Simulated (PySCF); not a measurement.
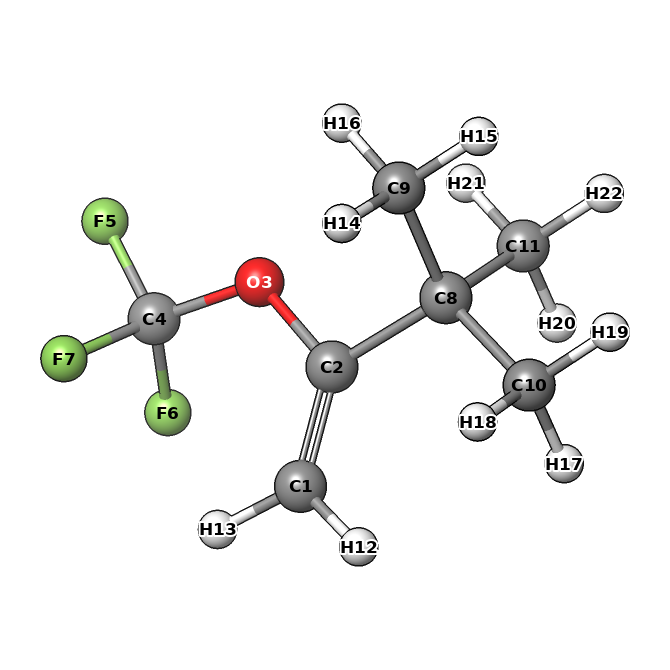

Computed geometry: GFN2-xTB optimisation. No frequency run is at hand to confirm it as a minimum. Electric field gradients from the ground-state density, PBE0/pcSseg-1 (PySCF 2.14.0), non-relativistic apart from any core potentials.

Give the largest field-gradient component, the quadrupole coupling constant and the asymmetry for 17O at O3 (Q = −25.6 mb), 2H at H12 (Q = 2.86 mb), 2H at H13 (Q = 2.86 mb), 2H at H14 (Q = 2.86 mb), 2H at H15 (Q = 2.86 mb).

```tsv
atom	V_zz (a.u.)	e²qQ/h (MHz)	η
O3	1.902	−11.44	0.63
H12	0.346	0.232	0.07
H13	0.335	0.225	0.09
H14	0.314	0.211	0.02
H15	0.317	0.213	0.02
```

The PBE0/pcSseg-1 NMR shielding run behind this (22 atoms in its input) took 70 s of wall time on one thread of Arm Neoverse V1, with a peak memory of 1.2 GiB. The host was shared with other jobs.
